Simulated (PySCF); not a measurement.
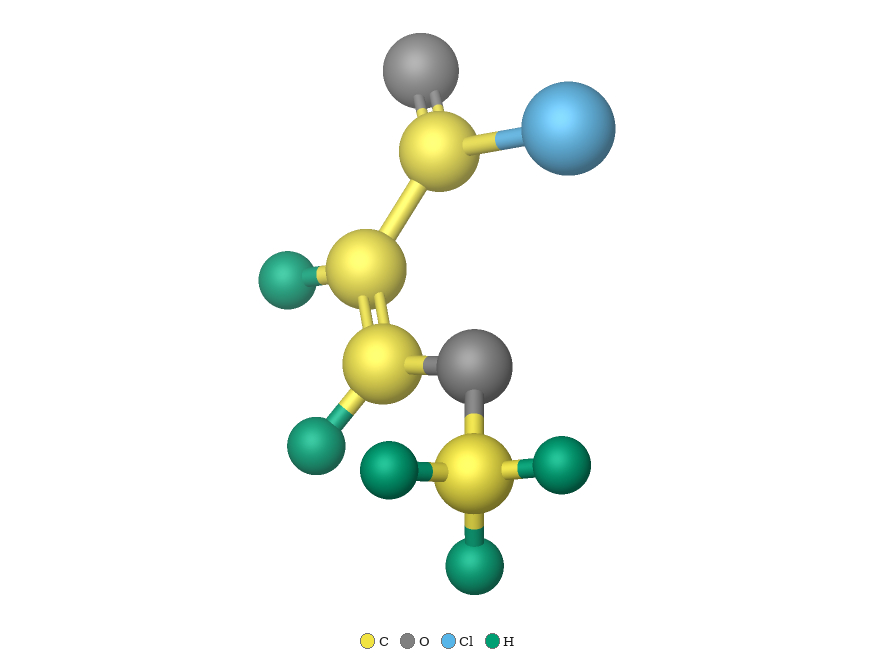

Computed geometry: GFN2-xTB optimisation. No frequency run is at hand to confirm it as a minimum. Properties computed with B3LYP/pcJ-1, gas phase (PySCF 2.14.0).

Predict the main results.

The species is C4H5ClO2 (`CO/C=C\C(=O)Cl`).
- dipole moment: 6.37 D

Run time: the B3LYP/pcJ-1 indirect spin-spin coupling run behind this (12 atoms in its input) took 34 s of wall time on one thread of Arm Neoverse V1, with a peak memory of 0.9 GiB. The host was shared with other jobs.
